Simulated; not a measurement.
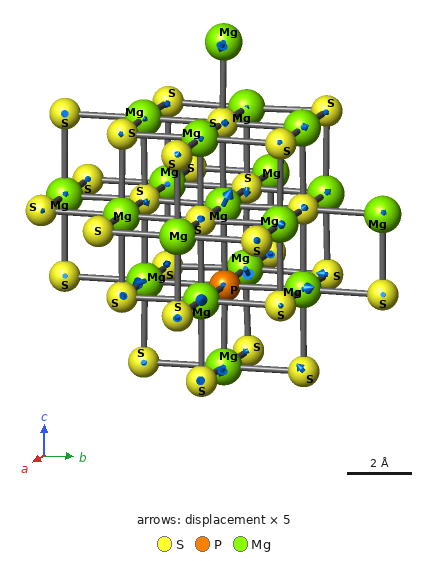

This is a relaxation of a defect cell of composition S31PMg32 (cell charge +1). The starting structure is drawn; blue arrows show the displacements, magnified 5 times.

Style: ball-and-stick. Shown: the atoms within 5.8 Å of the atom that moves most (axes of the cell of the calculation), slightly off an axis.

Computed with DFT, PBEsol, PAW, plane waves. Settings: plane-wave cutoff 420 eV; k-point mesh 1 × 1 × 1; mesh shifted by (0.25, 0.25, 0.25); collinear spin; atoms relaxed in a fixed cell; force threshold 0.03 eV/Å; at most 80 steps.

Q: Describe the change and its energy.

A: A Mg atom moves most: 0.14 Å along [1 2 3]. Largest moves by element: Mg 0.14 Å, S 0.08 Å, P 0.03 Å. The lattice vectors keep their values. Some distances before and after: Mg–S 2.649 → 2.512 Å, Mg–P 2.554 → 2.671 Å, Mg–S 2.613 → 2.512 Å, Mg–P 2.585 → 2.673 Å. Among the angles between lasting bonds that change: Mg–S–Mg 88.4° → 95.4°, Mg–S–Mg 88.8° → 95.3°, S–Mg–P 92.0° → 86.3°. Over 3 geometry steps the energy falls by 0.432 eV per cell of the calculation. Largest force component: 0.62 eV/Å at the start, 0.01 eV/Å at the end.

Limits of the set-up: the cell is charged, on a uniform background, and energies carry no finite-size correction.

Time and hardware: the PBEsol relaxation behind this (64 atoms in its input) took 8.2 s (wall time) on one NVIDIA GB300 GPU, with 8 threads of Arm Neoverse V2. The command was `dft run in.yaml --threads 8 --pin off --max-ram 118750MiB --runs-dir r --events-out ev --progress --plain --backend cuda --devices 0,`. The host was shared with other jobs. The program was a development build.
